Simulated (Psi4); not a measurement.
# Single-point calculation, with input and output: GeNH3O

System: GeNH3O, SMILES [NH2][Ge][OH].
Method: CCSD(T)/def2-TZVPP, RHF (Psi4 1.11).

The geometry was optimised with PBE0/def2-TZVP (4 decimals).

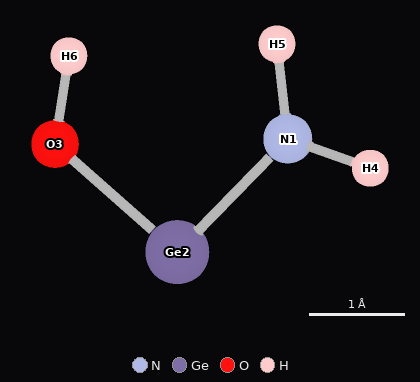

Fig. 1: The structure (ball-and-stick view, seen at a tilt; atoms are numbered from 1 in the order of the input). Sticks mark near contacts.

### Summary

| quantity | value |
| --- | --- |
| outcome | converged |
| total energy | −2207.256522 hartree |
| SCF energy | −2206.527780 hartree |
| MP2 energy | −2207.220969 hartree |
| CCSD energy | −2207.228936 hartree |
| correlation energy | −0.728741 hartree |
| (T) correction | −0.027586 hartree |
| basis functions | 152 |
| T1 diagnostic | 0.014 |
| HOMO of the SCF reference | −9.81 eV |
| LUMO of the SCF reference | 1.98 eV |
| hardware | 2 threads of AMD EPYC (Zen 3), 192 GiB of memory available, shared host |
| wall time | 3.1 min (CPU time 9.8 min) |
| peak memory | 0.43 GiB |

### Input file (calc.py)
```python
import psi4
from rdkit import Chem

psi4.set_memory(3300000000)
psi4.set_num_threads(2)
psi4.set_output_file('geh3no.out', False)

rd = Chem.SDMolSupplier('geh3no.sdf', removeHs=False, sanitize=False)[0]
xyz = rd.GetConformer().GetPositions()
atoms = '\n'.join(f'{a.GetSymbol()} {x:.4f} {y:.4f} {z:.4f}' for a, (x, y, z) in zip(rd.GetAtoms(), xyz))
molecule = psi4.geometry('0 1\n' + atoms + '\nsymmetry c1')

psi4.set_options({
    'basis': 'def2-TZVPP',
    'scf_type': 'df',
    'num_frozen_docc': 11,
    'cc_type': 'df',
})

e_tot = psi4.energy('ccsd(t)', molecule=molecule)
print(f'total energy {e_tot:.8f} hartree = {e_tot * 27.211386:.5f} eV')
```

### File geh3no.sdf
```

     RDKit          3D

  6  5  0  0  0  0  0  0  0  0999 V2000
   -0.8324    0.0645   -0.5735 N   0  0  0  0  0  0  0  0  0  0  0  0
    0.5179   -1.1450   -0.3298 Ge  0  0  0  0  0  3  0  0  0  0  0  0
    1.4705   -0.2711    0.9128 O   0  0  0  0  0  0  0  0  0  0  0  0
   -1.5766   -0.1115   -1.2301 H   0  0  0  0  0  0  0  0  0  0  0  0
   -0.9472    0.9526   -0.1075 H   0  0  0  0  0  0  0  0  0  0  0  0
    1.1293    0.5830    1.1912 H   0  0  0  0  0  0  0  0  0  0  0  0
  2  1  1  0
  3  2  2  0
  4  1  1  0
  5  1  1  0
  6  3  1  0
M  CHG  2   2  -1   3   1
M  END
$$$$
```

Launch command:
```bash
python calc.py
```

### Log
```
Psi4 1.11 release

    For method 'CCSD(T)', SCF Algorithm Type (re)set to DISK_DF.

   => Loading Basis Set <=

    Name: DEF2-TZVPP
    Role: ORBITAL
    Keyword: BASIS

         ---------------------------------------------------------
                                   SCF
                              RHF Reference
                        2 Threads,   3147 MiB Core
         ---------------------------------------------------------

  ==> Geometry <==

    Molecular point group: c1
    Full point group: C1

    Geometry (in Angstrom), charge = 0, multiplicity = 1:

       Center              X                  Y                   Z               Mass
    ------------   -----------------  -----------------  -----------------  -----------------
         N           -1.288183852226     0.874630802715    -0.405584240315    14.003074004430
         GE           0.062116147774    -0.334869197285    -0.161884240315    73.921177761000
         O            1.014716147774     0.539030802715     1.080715759685    15.994914619570
         H           -2.032383852226     0.698630802715    -1.062184240315     1.007825032230
         H           -1.402983852226     1.762730802715     0.060415759685     1.007825032230
         H            0.673516147774     1.393130802715     1.359115759685     1.007825032230

  Running in c1 symmetry.

  Rotational constants: A =      0.46874  B =      0.25626  C =      0.16568 [cm^-1]
  Rotational constants: A =  14052.42111  B =   7682.41969  C =   4966.98355 [MHz]
  Nuclear repulsion =  187.954364007957452

  Charge       = 0
  Multiplicity = 1
  Electrons    = 50
  Nalpha       = 25
  Nbeta        = 25

  ==> Algorithm <==

  SCF Algorithm Type is DISK_DF.
  DIIS enabled.
  MOM disabled.
  Fractional occupation disabled.
  Guess Type is SAD.
  Energy threshold   = 1.00e-08
  Density threshold  = 1.00e-08
  Integral threshold = 1.00e-12

  ==> Primary Basis <==

  Basis Set: DEF2-TZVPP
    Blend: DEF2-TZVPP
    Number of shells: 56
    Number of basis functions: 152
    Number of Cartesian functions: 172
    Spherical Harmonics?: true
    Max angular momentum: 3

   => Loading Basis Set <=

    Name: (DEF2-TZVPP AUX)
    Role: JKFIT
    Keyword: DF_BASIS_SCF

  ==> Integral Setup <==

  ==> DiskDFJK: Density-Fitted J/K Matrices <==

    J tasked:                  Yes
    K tasked:                  Yes
    wK tasked:                  No
    Integrals threads:           2
    Memory [MiB]:             2360
    Algorithm:                Core
    Integral Cache:           SAVE
    Schwarz Cutoff:          1E-12
    Fitting Condition:       1E-10

   => Auxiliary Basis Set <=

  Basis Set: (DEF2-TZVPP AUX)
    Blend: DEF2-UNIVERSAL-JKFIT
    Number of shells: 128
    Number of basis functions: 474
    Number of Cartesian functions: 617
    Spherical Harmonics?: true
    Max angular momentum: 5

  Minimum eigenvalue in the overlap matrix is 1.0898072734E-03.
  Reciprocal condition number of the overlap matrix is 1.7160780437E-04.
    Using symmetric orthogonalization.

  ==> Pre-Iterations <==

  SCF Guess: Superposition of Atomic Densities via on-the-fly atomic UHF (no occupation information).

   -------------------------
    Irrep   Nso     Nmo
   -------------------------
     A        152     152
   -------------------------
    Total     152     152
   -------------------------

  ==> Iterations <==

                           Total Energy        Delta E     RMS |[F,P]|

   @DF-RHF iter SAD: -2201.68677778380379   -2.20169e+03   0.00000e+00
   @DF-RHF iter   1: -2205.37044389666971   -3.68367e+00   1.75228e-02 DIIS/ADIIS
   @DF-RHF iter   2: -2205.90271405585872   -5.32270e-01   1.48945e-02 DIIS/ADIIS
   @DF-RHF iter   3: -2206.52387761836098   -6.21164e-01   7.72709e-04 DIIS/ADIIS
   @DF-RHF iter   4: -2206.52744356002768   -3.56594e-03   1.72577e-04 DIIS/ADIIS
   @DF-RHF iter   5: -2206.52772830004733   -2.84740e-04   6.36096e-05 DIIS
   @DF-RHF iter   6: -2206.52777516743936   -4.68674e-05   1.49714e-05 DIIS
   @DF-RHF iter   7: -2206.52777957959597   -4.41216e-06   4.86181e-06 DIIS
   @DF-RHF iter   8: -2206.52778030755326   -7.27957e-07   2.03049e-06 DIIS
   @DF-RHF iter   9: -2206.52778040902331   -1.01470e-07   7.49617e-07 DIIS
   @DF-RHF iter  10: -2206.52778042822820   -1.92049e-08   1.60778e-07 DIIS
   @DF-RHF iter  11: -2206.52778042931050   -1.08230e-09   3.49163e-08 DIIS
   @DF-RHF iter  12: -2206.52778042935188   -4.13820e-11   8.88640e-09 DIIS
  Energy and wave function converged.

  ==> Post-Iterations <==

    Orbital Energies [Eh]
    ---------------------

    Doubly Occupied:

       1A   -405.233487     2A    -52.138516     3A    -46.226463
       4A    -46.224986     5A    -46.224334     6A    -20.540748
       7A    -15.547301     8A     -7.183543     9A     -5.159892
      10A     -5.156045    11A     -5.152934    12A     -1.637347
      13A     -1.634006    14A     -1.633078    15A     -1.629305
      16A     -1.623882    17A     -1.302350    18A     -1.126953
      19A     -0.709884    20A     -0.661258    21A     -0.630493
      22A     -0.505380    23A     -0.499717    24A     -0.413601
      25A     -0.360481

    Virtual:

      26A      0.072690    27A      0.122616    28A      0.132685
      29A      0.193234    30A      0.216735    31A      0.224667
      32A      0.349553    33A      0.380848    34A      0.387468
      35A      0.398683    36A      0.416786    37A      0.466136
      38A      0.471887    39A      0.499711    40A      0.554305
      41A      0.557352    42A      0.585803    43A      0.596673
      44A      0.651578    45A      0.662165    46A      0.695153
      47A      0.717049    48A      0.728292    49A      0.778478
      50A      0.812908    51A      0.815378    52A      0.944486
      53A      0.958324    54A      1.016961    55A      1.052448
      56A      1.090075    57A      1.123366    58A      1.148694
      59A      1.172601    60A      1.195500    61A      1.204913
      62A      1.265466    63A      1.318753    64A      1.344171
      65A      1.362334    66A      1.386525    67A      1.398200
      68A      1.472974    69A      1.495677    70A      1.534041
      71A      1.582582    72A      1.680936    73A      1.713594
      74A      1.816677    75A      1.845589    76A      1.920559
      77A      1.924557    78A      2.086334    79A      2.189356
      80A      2.207512    81A      2.221930    82A      2.343323
      83A      2.451846    84A      2.518067    85A      2.759612
      86A      2.782118    87A      2.861474    88A      2.940918
      89A      2.941747    90A      3.015975    91A      3.067991
      92A      3.135139    93A      3.136590    94A      3.279623
      95A      3.292864    96A      3.318851    97A      3.441528
      98A      3.456364    99A      3.540571   100A      3.576670
     101A      3.622562   102A      3.630552   103A      3.705466
     104A      3.774533   105A      3.818274   106A      3.827003
     107A      3.933751   108A      3.973795   109A      4.089502
     110A      4.145406   111A      4.186209   112A      4.197147
     113A      4.217908   114A      4.329610   115A      4.350189
     116A      4.367613   117A      4.446885   118A      4.526848
     119A      4.574904   120A      4.686361   121A      4.748705
     122A      4.813913   123A      4.852256   124A      4.913739
     125A      5.098221   126A      5.186574   127A      5.255079
     128A      5.303799   129A      5.446456   130A      5.666937
     131A      5.671464   132A      5.715052   133A      5.883355
     134A      5.909586   135A      5.966470   136A      6.017490
     137A      6.078588   138A      6.099918   139A      6.436501
     140A      6.502814   141A      6.896049   142A      6.908758
     143A      6.928511   144A      7.031330   145A      7.039235
     146A      7.123044   147A      7.160745   148A      7.483378
     149A      7.707447   150A      7.872540   151A     33.814237
     152A     45.252327

    Final Occupation by Irrep:
              A
    DOCC [    25 ]
    NA   [    25 ]
    NB   [    25 ]

  @DF-RHF Final Energy: -2206.52778042935188

   => Energetics <=

    Nuclear Repulsion Energy =            187.9543640079574516
    One-Electron Energy =               -3450.6523179194141449
    Two-Electron Energy =                1056.1701734821049286
    Total Energy =                      -2206.5277804293518784

Computation Completed

Properties will be evaluated at   0.000000,   0.000000,   0.000000 [a0]

Properties computed using the SCF density matrix

 Multipole Moments:

 ------------------------------------------------------------------------------------
     Multipole            Electronic (a.u.)      Nuclear  (a.u.)        Total (a.u.)
 ------------------------------------------------------------------------------------

 L = 1.  Multiply by 2.5417464519 to convert [e a0] to [Debye]
 Dipole X            :          2.3368099           -3.1628207           -0.8260108
 Dipole Y            :         -6.1726067            6.7526342            0.5800275
 Dipole Z            :         -2.1071131            1.8589009           -0.2482122
 Magnitude           :                                                    1.0393917

 ------------------------------------------------------------------------------------

	total time  =          4 seconds =       0.07 minutes
  Constructing Basis Sets for FNOCC...

   => Loading Basis Set <=

    Name: (DEF2-TZVPP AUX)
    Role: JKFIT
    Keyword: DF_BASIS_SCF

   => Loading Basis Set <=

    Name: (DEF2-TZVPP AUX)
    Role: RIFIT
    Keyword: DF_BASIS_CC

        *******************************************************
        *                                                     *
        *                       DF-CCSD                       *
        *                 Density-fitted CCSD                 *
        *                                                     *
        *                                                     *
        *******************************************************

  ==> 3-index integrals <==

 => Primary Basis Set <=

  Basis Set: DEF2-TZVPP
    Blend: DEF2-TZVPP
    Number of shells: 56
    Number of basis functions: 152
    Number of Cartesian functions: 172
    Spherical Harmonics?: true
    Max angular momentum: 3

 => Auxiliary Basis Set <=

  Basis Set: (DEF2-TZVPP AUX)
    Blend: DEF2-TZVPP-RI
    Number of shells: 111
    Number of basis functions: 401
    Number of Cartesian functions: 511
    Spherical Harmonics?: true
    Max angular momentum: 5

  DFTensor Memory: Qso construction needs 0.139 GiB; user supplied 2.920 GiB.
    Number of auxiliary functions:         401

  ==> Memory <==

        Total memory available:              3.073 [GiB]
        CCSD memory requirements:            0.217 [GiB]
            3-index integrals:               0.063 [GiB]
            CCSD intermediates:              0.154 [GiB]
        (T) algorithm:                       0.050 [GiB] (low-memory)

  ==> Input parameters <==

        Freeze core orbitals?                 yes
        Use frozen natural orbitals?           no
        r_convergence:                  1.000e-07
        e_convergence:                  1.000e-06
        Number of DIIS vectors:                 8
        Number of frozen core orbitals:        11
        Number of active occupied orbitals:    14
        Number of active virtual orbitals:    127
        Number of frozen virtual orbitals:      0

  Begin singles and doubles coupled cluster iterations

   Iter  DIIS          Energy       d(Energy)          |d(T)|     time
      0   0 1   -0.6931882948   -0.6931882948    0.3733166828        1
      1   1 1   -0.6791397934    0.0140485015    0.0797091912        7
      2   2 1   -0.6995735502   -0.0204337568    0.0291808758        6
      3   3 1   -0.7016642465   -0.0020906963    0.0145868403        7
      4   4 1   -0.7011067257    0.0005575208    0.0038746958        7
      5   5 1   -0.7011331409   -0.0000264152    0.0019246236        7
      6   6 1   -0.7011771192   -0.0000439783    0.0007003404        8
      7   7 1   -0.7011552560    0.0000218633    0.0002545946        7
      8   8 1   -0.7011539925    0.0000012635    0.0000822566        6
      9   8 2   -0.7011568444   -0.0000028519    0.0000265258        7
     10   8 3   -0.7011550817    0.0000017627    0.0000132314        7
     11   8 4   -0.7011554690   -0.0000003873    0.0000059262        7
     12   8 5   -0.7011552286    0.0000002403    0.0000025458        6
     13   8 6   -0.7011551793    0.0000000493    0.0000010090        6
     14   8 7   -0.7011552068   -0.0000000275    0.0000003348        7
     15   8 8   -0.7011552101   -0.0000000033    0.0000001787        6
     16   8 1   -0.7011552096    0.0000000005    0.0000000561        6

  CCSD iterations converged!

        T1 diagnostic:                        0.014108560658
        D1 diagnostic:                        0.052313496789

        OS MP2 correlation energy:           -0.506813190003
        SS MP2 correlation energy:           -0.186375104840
        MP2 correlation energy:              -0.693188294843
      * MP2 total energy:                 -2207.220968724195

        OS CCSD correlation energy:          -0.534771239841
        SS CCSD correlation energy:          -0.166383969801
        CCSD correlation energy:             -0.701155209641
      * CCSD total energy:                -2207.228935638993

  Total time for CCSD iterations:     287.90 s (user)
                                        9.67 s (system)
                                         108 s (total)

  Time per iteration:                  17.99 s (user)
                                        0.60 s (system)
                                        6.75 s (total)

	total time  =        109 seconds =       1.82 minutes

        *******************************************************
        *                                                     *
        *                      CCSD(T)                        *
        *                                                     *
        *******************************************************

        Using low-memory algorithm.

        num_threads:                      2
        available memory:        3147.13 mb
        memory requirements:       51.12 mb

        Number of abc combinations: 349504

        Computing (T) correction...

        % complete  total time
              10.0         7 s
              20.0        14 s
              30.0        22 s
              40.0        29 s
              50.0        36 s
              60.0        43 s
              70.0        50 s
              80.0        56 s
              90.0        63 s

        (T) energy                            -0.027586248164

        CCSD(T) correlation energy            -0.728741457805
      * CCSD(T) total energy               -2207.256521887157

	total time  =         69 seconds =       1.15 minutes

	total time  =         69 seconds =       1.15 minutes
```

### Standard output
```
total energy -2207.25652189 hartree = -60062.50922 eV
```

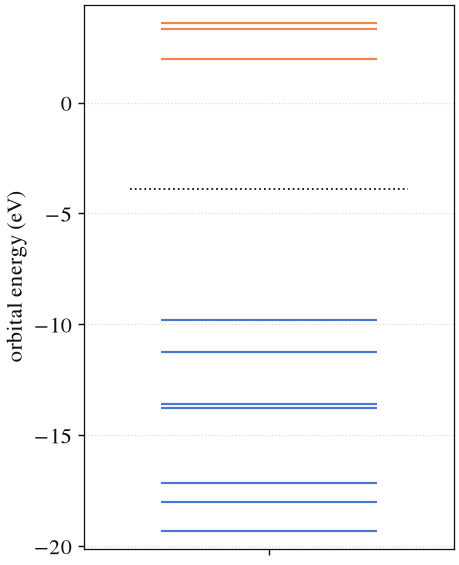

Fig. 2: Orbital energies near the frontier (SCF reference); the dotted line parts filled from empty levels, and levels within 0.02 eV of each other stand side by side. Highest filled −9.81 eV, lowest empty 1.98 eV, 11.79 eV apart.
